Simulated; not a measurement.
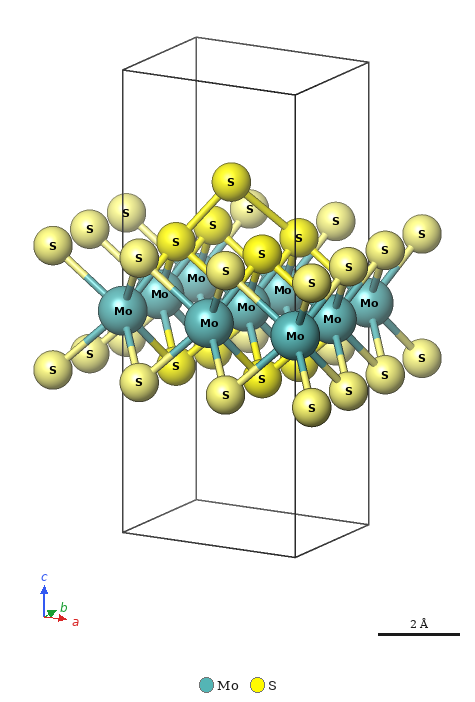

The structure as given in the input (ball-and-stick view of the cell of the calculation, with the vacuum cut short, seen slightly off an axis; neighbours outside the cell are drawn fainter). An atom can appear more than once, as a periodic image. Near neighbours in the periodic cell (some may lie outside the picture): Mo has 6 S at 2.40 Å; S has 3 Mo at 2.40 Å and 1 S at 2.06 to 2.43 Å; S has 3 Mo at 2.40 Å; S has 2 S at 2.06 to 2.43 Å.

Mo4S9: geometry relaxation (part 1 of 3)

Mo4S9 (slab, 13 atoms in the cell), computed with DFT PBE+D3(BJ), scalar-relativistic, plane waves, PAW, PAW set soft_1, spin-polarised.

The input holds or restrains some coordinates. Forces given for the steps count only the free coordinates.

## Input file
```yaml
crystal:
  lattice:
    - [6.3080736968, 0.0, 0.0]
    - [-3.1540368484, 5.4629520704, 0.0]
    - [0.0, 0.0, 18.6349133952]
  atoms:
    - { symbol: Mo, position: [0.0, 0.0, 0.2987648281] }
    - { symbol: Mo, position: [0.0, 0.5, 0.2987648281] }
    - { symbol: Mo, position: [0.5, 0.0, 0.2987648281] }
    - { symbol: Mo, position: [0.5, 0.5, 0.2987648281] }
    - { symbol: S, position: [0.1666666667, 0.3333333333, 0.3828788062] }
    - { symbol: S, position: [0.1666666667, 0.8333333333, 0.3828788062] }
    - { symbol: S, position: [0.6666666667, 0.3333333333, 0.3828788062] }
    - { symbol: S, position: [0.6666666667, 0.8333333333, 0.3828788062] }
    - { symbol: S, position: [0.1666666667, 0.3333333333, 0.21465085] }
    - { symbol: S, position: [0.1666666667, 0.8333333333, 0.21465085] }
    - { symbol: S, position: [0.6666666667, 0.3333333333, 0.21465085] }
    - { symbol: S, position: [0.6666666667, 0.8333333333, 0.21465085] }
    - { symbol: S, position: [0.4166666667, 0.5, 0.4646684933], spin: 2.0 }
basis:
  ecutwfc: 420
kpoints:
  mp_grid: { grid: [6, 6, 1] }
hamiltonian:
  xc: pbe
  pseudopotentials: { kind: paw, paw: { folder: soft_1 } }
  dispersion: d3bj
scf:
  occupations: { method: gaussian, width: 0.05 }
output:
  forces: true
  eigenvalues: true
  populations: true
  write_density: true
  write_potential: true
  elf: true
  volumetric_format: npy
magnetization:
  spin_polarized: true
relax:
  adjacent_minimum: "off"
  f_tol: 0.025
  max_steps: 16
  constraints:
    - { sites: [0, 1, 2, 3, 4, 5, 6, 7, 8, 9, 10, 11] }
    - { sites: [12], fix: xy }
efield:
  axis: 3
  dipole_correction: true
  ramp_width: 0.04
```

Run as:
```bash
dft run input.yaml --threads 4 --pin off --max-ram 12288MiB --backend cpu --events-out ev --progress --plain --runs-dir out
```

## Log
```
Engine: dft, aarch64-unknown-linux-gnu
Pseudopotentials: kind: paw
Pseudopotential: Mo, paw, valence charge 14, recommended cutoff 420 eV (normal), [file]
Pseudopotential: S, paw, valence charge 6, recommended cutoff 420 eV (normal), [file]
Functional definition: PBE
  parameter kappa = 0.804
  parameter beta = 0.06672455060314922
  exchange = pbe_x(kappa = kappa, mu = beta*pi^2/3)
  correlation = pbe_c(beta = beta)
Crystal: 13 atoms, lattice volume = 642.172 Å³
Basis set: ecut = 420 eV, 12543 PW (Γ), exchange–correlation on 90×90×250 points (8 copies of the dense FFT grid, shifted against one another)
Bands: 69, of which v1, the nominal top of the filled ones, is band 55 counted from 1 (54 counted from 0)
Symmetry: 1 space group operations
k-points: 20 of 36 (time reversal used)
Non-local potential: Mo, projectors of the file, l = 0: 3, l = 1: 2, l = 2: 2, l = 3: 1
Non-local potential: S, projectors of the file, l = 0: 2, l = 1: 2, l = 2: 1
PAW form: soft (Blöchl's): semilocal exchange-correlation on the pseudo side does not see the compensation charge
PAW one-centre angular grid: Mo, 590 points (default); XC on 64 Gauss nodes
PAW one-centre angular grid: S, 110 points (default); XC on 64 Gauss nodes
Initial density: superposition of atomic densities (neutral atoms: chi_scale 0, normalization atom)
Starting moments: Σ|m| = 2 μB on 1 of 13 sites
Initial wavefunctions: pseudopotential atomic-orbital guess
Functional: x = pbe(κ = 0.804, μ = 0.2195149727645171), c = pbe(β = 0.06672455060314922)
SCF iter   1: F=—  HF=-27958.759074 eV  |F-HF|=—  |Δ(HF+E_count)|=         —  Δρ=2.57e-2 (↑2.48e-2 ↓2.57e-2)  dr2=2.34e1  dr2_m=1.82e-1  M=1.273 μB ∫|m|=1.343 μB  β_m=0.83  ethr=3.10e-3  p=0.000 e·Å  D=3.23e-7 V/Å  ΔV_dip=-0.00 eV  dr2_dipole=5.18e-2  V_vac-E_F(+/−)=4.99/4.99 eV  ⟨swp⟩=11.2  Hψ=16405  notcnv=0
Mixer restart at iter 1: flushing history
efield: sawtooth ramp at fractional position 0.8197 (placed from the atoms, in the widest stretch of the axis that holds none; the zero of the levels goes with the place), width 0.0400; the density the first Hamiltonian is built on has a dipole p = 0.000 e·Å; the dipole correction subtracts the counter field D = 3.23e-7 V/Å, which shifts the + side's vacuum level by -0.00 eV against the − side's; the planar-averaged density in the ramp window peaks in size at 1.5e-6 e/Å³
preconditioner: auto → LDOS  [metal: Δε(μ)=0.006 eV  Ē_g=8.674 eV  σ=0.050 eV  W_gap=0.07  n_scr=84 (ndim 8)  ℏωp=12.9 eV  f_vac=0.606  D(μ)=9.80/eV (n_scr^D=50)]
spin=Collinear: LDOS preconditioning applied to the charge; magnetization (m = ρ↑ − ρ↓) channel mixes plain (no charge-response kernel on spin).
SCF iter   2: F=—  HF=-27955.226679 eV  |F-HF|=—  |Δ(HF+E_count)|=    3.53e0  Δρ=1.42e-2 (↑1.41e-2 ↓1.42e-2)  dr2=6.64e0  dr2_m=3.90e-2  M=0.940 μB ∫|m|=1.044 μB  β_m=0.44  ethr=3.10e-3  p=0.001 e·Å  D=3.89e-4 V/Å  ΔV_dip=-0.01 eV  dr2_dipole=3.62e-3  V_vac-E_F(+/−)=5.01/5.02 eV  ⟨swp⟩=3.6  Hψ=5880  notcnv=0  defer=240
density mixer auto → msr1: a metal under ldos (density of states about μ 0.48 of a free-electron gas's, 84 screened modes)
SCF iter   3: F=—  HF=-27954.307561 eV  |F-HF|=—  |Δ(HF+E_count)|=   9.19e-1  Δρ=5.61e-3 (↑5.61e-3 ↓5.05e-3)  dr2=5.22e-1  dr2_m=2.77e-2  M=0.251 μB ∫|m|=0.485 μB  β_m=0.62  ethr=3.10e-3  p=-0.027 e·Å  D=-7.69e-3 V/Å  ΔV_dip=0.14 eV  dr2_dipole=1.34e-2  V_vac-E_F(+/−)=5.02/4.88 eV  ⟨swp⟩=4.0  Hψ=6309  notcnv=0  defer=240
SCF iter   4: F=—  HF=-27954.500602 eV  |F-HF|=—  |Δ(HF+E_count)|=   1.93e-1  Δρ=2.08e-3 (↑2.08e-3 ↓1.97e-3)  dr2=1.05e-1  dr2_m=9.32e-3  M=0.004 μB ∫|m|=0.208 μB  β_m=0.64  ethr=4.75e-4  p=-0.031 e·Å  D=-8.68e-3 V/Å  ΔV_dip=0.16 eV  dr2_dipole=8.72e-3  V_vac-E_F(+/−)=5.12/4.95 eV  ⟨swp⟩=3.1  Hψ=4813  notcnv=0  defer=261
SCF iter   5: F=—  HF=-27954.531588 eV  |F-HF|=—  |Δ(HF+E_count)|=         —  Δρ=8.52e-4 (↑8.09e-4 ↓8.52e-4)  dr2=1.96e-2  dr2_m=1.89e-3  M=0.000 μB ∫|m|=0.082 μB  β_m=0.64  ethr=9.53e-5  p=-0.061 e·Å  D=-1.71e-2 V/Å  ΔV_dip=0.32 eV  dr2_dipole=4.27e-4  V_vac-E_F(+/−)=5.21/4.90 eV  ⟨swp⟩=2.6  Hψ=4604  notcnv=0  defer=261
SCF iter   6: F=—  HF=-27954.532262 eV  |F-HF|=—  |Δ(HF+E_count)|=   6.75e-4  Δρ=4.93e-4 (↑4.93e-4 ↓4.42e-4)  dr2=9.82e-3  dr2_m=4.88e-4  M=0.000 μB ∫|m|=0.052 μB  β_m=0.57  ethr=1.78e-5  p=-0.052 e·Å  D=-1.46e-2 V/Å  ΔV_dip=0.27 eV  dr2_dipole=5.21e-4  V_vac-E_F(+/−)=5.23/4.96 eV  ⟨swp⟩=3.5  Hψ=6265  notcnv=0  defer=261
SCF iter   7: F=—  HF=-27954.531281 eV  |F-HF|=—  |Δ(HF+E_count)|=   9.82e-4  Δρ=2.31e-4 (↑2.22e-4 ↓2.31e-4)  dr2=5.33e-4  dr2_m=2.48e-4  M=0.000 μB ∫|m|=0.041 μB  β_m=0.62  ethr=8.92e-6  p=-0.060 e·Å  D=-1.68e-2 V/Å  ΔV_dip=0.31 eV  dr2_dipole=1.47e-6  V_vac-E_F(+/−)=5.23/4.92 eV  ⟨swp⟩=2.0  Hψ=3587  notcnv=0  defer=261
SCF iter   8: F=—  HF=-27954.531592 eV  |F-HF|=—  |Δ(HF+E_count)|=   3.11e-4  Δρ=1.71e-4 (↑1.53e-4 ↓1.71e-4)  dr2=8.00e-4  dr2_m=9.46e-5  M=0.000 μB ∫|m|=0.028 μB  β_m=0.62  ethr=4.84e-7  p=-0.058 e·Å  D=-1.64e-2 V/Å  ΔV_dip=0.31 eV  dr2_dipole=3.37e-5  V_vac-E_F(+/−)=5.24/4.93 eV  ⟨swp⟩=2.5  Hψ=4928  notcnv=0  defer=261
SCF iter   9: F=—  HF=-27954.531623 eV  |F-HF|=—  |Δ(HF+E_count)|=   3.12e-5  Δρ=1.03e-4 (↑1.02e-4 ↓1.03e-4)  dr2=4.37e-4  dr2_m=2.66e-5  M=-0.000 μB ∫|m|=0.018 μB  β_m=0.49  ethr=4.84e-7  p=-0.059 e·Å  D=-1.67e-2 V/Å  ΔV_dip=0.31 eV  dr2_dipole=3.73e-7  V_vac-E_F(+/−)=5.24/4.93 eV  ⟨swp⟩=2.4  Hψ=4262  notcnv=0  defer=261
SCF iter  10: F=—  HF=-27954.531591 eV  |F-HF|=—  |Δ(HF+E_count)|=   3.15e-5  Δρ=4.97e-5 (↑4.97e-5 ↓4.67e-5)  dr2=3.37e-5  dr2_m=1.08e-5  M=-0.000 μB ∫|m|=0.013 μB  β_m=0.50  ethr=3.97e-7  p=-0.060 e·Å  D=-1.69e-2 V/Å  ΔV_dip=0.32 eV  dr2_dipole=1.40e-6  V_vac-E_F(+/−)=5.24/4.93 eV  ⟨swp⟩=2.0  Hψ=3550  notcnv=0  defer=261
SCF iter  11: F=—  HF=-27954.531600 eV  |F-HF|=—  |Δ(HF+E_count)|=   8.28e-6  Δρ=3.27e-5 (↑2.94e-5 ↓3.27e-5)  dr2=3.11e-6  dr2_m=5.24e-6  M=-0.000 μB ∫|m|=0.010 μB  β_m=0.62  ethr=3.06e-8  p=-0.060 e·Å  D=-1.69e-2 V/Å  ΔV_dip=0.32 eV  dr2_dipole=5.83e-9  V_vac-E_F(+/−)=5.24/4.93 eV  ⟨swp⟩=3.2  Hψ=5443  notcnv=0  defer=261
SCF iter  12: F=—  HF=-27954.531610 eV  |F-HF|=—  |Δ(HF+E_count)|=   1.05e-5  Δρ=2.04e-5 (↑2.04e-5 ↓1.58e-5)  dr2=6.09e-6  dr2_m=1.49e-6  M=-0.000 μB ∫|m|=0.005 μB  β_m=0.57  ethr=2.83e-9  p=-0.060 e·Å  D=-1.69e-2 V/Å  ΔV_dip=0.32 eV  dr2_dipole=6.58e-8  V_vac-E_F(+/−)=5.24/4.93 eV  ⟨swp⟩=3.0  Hψ=6294  notcnv=0  defer=261
SCF iter  13: F=—  HF=-27954.531612 eV  |F-HF|=—  |Δ(HF+E_count)|=   2.00e-6  Δρ=1.01e-5 (↑8.34e-6 ↓1.01e-5)  dr2=2.74e-6  dr2_m=3.71e-7  M=-0.000 μB ∫|m|=0.003 μB  β_m=0.53  ethr=2.83e-9  p=-0.060 e·Å  D=-1.70e-2 V/Å  ΔV_dip=0.32 eV  dr2_dipole=5.07e-7  V_vac-E_F(+/−)=5.24/4.93 eV  ⟨swp⟩=3.0  Hψ=5861  notcnv=0  defer=261
SCF iter  14: F=—  HF=-27954.531613 eV  |F-HF|=—  |Δ(HF+E_count)|=   3.46e-7  Δρ=6.12e-6 (↑6.12e-6 ↓4.86e-6)  dr2=7.76e-7  dr2_m=1.28e-7  M=-0.000 μB ∫|m|=0.002 μB  β_m=0.46  ethr=2.49e-9  p=-0.060 e·Å  D=-1.69e-2 V/Å  ΔV_dip=0.32 eV  dr2_dipole=7.53e-8  V_vac-E_F(+/−)=5.24/4.93 eV  ⟨swp⟩=2.0  Hψ=4320  notcnv=0  defer=261
SCF iter  15: F=—  HF=-27954.531613 eV  |F-HF|=—  |Δ(HF+E_count)|=   4.51e-8  Δρ=3.20e-6 (↑3.20e-6 ↓2.85e-6)  dr2=9.94e-8  dr2_m=4.26e-8  M=-0.000 μB ∫|m|=0.001 μB  β_m=0.52  ethr=7.05e-10  p=-0.060 e·Å  D=-1.69e-2 V/Å  ΔV_dip=0.32 eV  dr2_dipole=1.99e-11  V_vac-E_F(+/−)=5.24/4.93 eV  ⟨swp⟩=22.1  Hψ=28211  notcnv=0
SCF iter  16: F=-27954.531613 eV  HF=-27954.531613 eV  |F-HF|=2.92e-8  |Δ(HF+E_count)|=   8.98e-8  Δρ=2.07e-6 (↑2.07e-6 ↓1.82e-6)  dr2=5.21e-8  dr2_m=1.71e-8  M=-0.000 μB ∫|m|=0.001 μB  ethr=9.04e-11  p=-0.060 e·Å  D=-1.69e-2 V/Å  ΔV_dip=0.32 eV  dr2_dipole=2.05e-9  V_vac-E_F(+/−)=5.24/4.93 eV  ⟨swp⟩=12.3  Hψ=20153  notcnv=0
WARN: the starting moments were not kept: the SCF closed with an absolute magnetisation of 6.1e-4 μB, where they sum to 2 μB in size (1 site). That is at most 0.1 of that sum. Measured as dr2_m measures the in/out step, that magnetisation stands 2.0e-8 eV from none, at or under the dr2_threshold of 1.6e-5 eV: it is no larger than a step whose dr2_m would equal this threshold. The system may hold no moment; this SCF shows only that its start led to no more than that. To try another start: raise the starting moments (crystal.atoms[].spin, magnetization.per_species, magnetization.initial_magnetization, or on a non-collinear deck that types none of these the spinor_matrix: blocks that start its atoms; where the total moment is fixed, keep their sum and leave initial_magnetization as it is; typed ones take the place of any that the run laid by itself, positive ones on a crystal's lanthanoids without a Hubbard term where scf.initial_density.shell_occupations: [] is typed) or, if the notice of its spin-set hold's release reads "site moments contracting" or "site moments show no strong build", lengthen the hold (scf.mixing.spin_hold: { on: { confirm: 4 } }). Each may lead to a state that holds a moment. A second SCF, from the converged charge density, with the starting moments and any scf.initial_density.shell_occupations laid on it anew, would have followed, and was not run: the deck does not ask for one (magnetization.retry_lost_moments is false, the default). To let it run, set magnetization.retry_lost_moments: true and run the deck again, where that key's refused combinations let it; where memory then withholds it, that run's warning says so.
SCF 1 converged in 16 iterations: F = -27954.531613 eV  dr2 = 5.21e-8
  greatest PAW one-centre occupation: 0.999 electrons in one spin orbital (limit 2), on the Mo atom at site 2 (counted from 0), in its partial waves of l = 0
relax step   1: F+E_penalty+E_count = -27954.53161281 eV  Δ(F+E_penalty+E_count) = +0.000e0 eV  max|allowed force component| = 2.328e0 eV/Å  Δτ_max = 0.0000 Å  (16 SCF iters, dr2 threshold 1.56e-5 eV, accepted)
Initial density: handed on by an earlier stage of this run
Starting moments: Σ|m| = 2 μB on 1 of 13 sites; this step starts from the density that it was given
Initial wavefunctions: those handed on with the density
iter 1 solved again at ethr=1.11e-4 eV; its pass at ethr=3.10e-3 eV (dr2=1.22e-1 eV) is discarded
```

Timing: the PBE+D3(BJ) relaxation behind this (13 atoms in its input) took 16 min (wall time) on 4 threads of Arm Neoverse N1, with a peak memory of 2.1 GiB. The host was shared with other jobs. The program was a development build.
